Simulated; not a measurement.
# Electrostatic potential of Ca/Nb(100)

A slab of Ca/Nb(100) between vacuum on both sides (PBE, 5 × 5 k-points in the plane). The curve is the electrostatic potential energy of an electron, averaged over planes parallel to the surface; zero is the Fermi level.

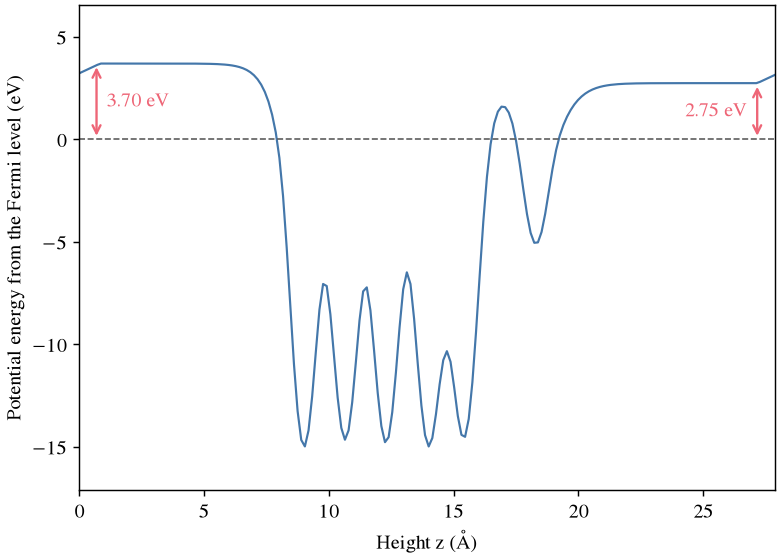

Away from the slab the potential is flat, and its height above the Fermi level is the work function: 2.75 eV on the upper face and 3.70 eV on the lower one. The difference of 0.95 eV is the step that the slab's dipole makes between its two sides. The kink at the cell's edge is the counter-step of the dipole correction. There is one Ca atom to 21.8 Å² of surface. Ca sits on the upper face alone, on top of metal atoms; whether it would rather sit elsewhere isn't told here. The lower face is bare. Near the atoms the curve depends on how their cores are smoothed; only its flat parts count here. With so few layers the work function can still change by about a tenth of an eV as the slab grows.

Values given without a source come from calculations.

Run time: 6.5 min on 4 threads of Arm Neoverse V1, shared host (relaxation of atoms and DOS, PBE, CaNb10, 22 atoms, k-mesh 5×5×1, cutoff 420 eV).
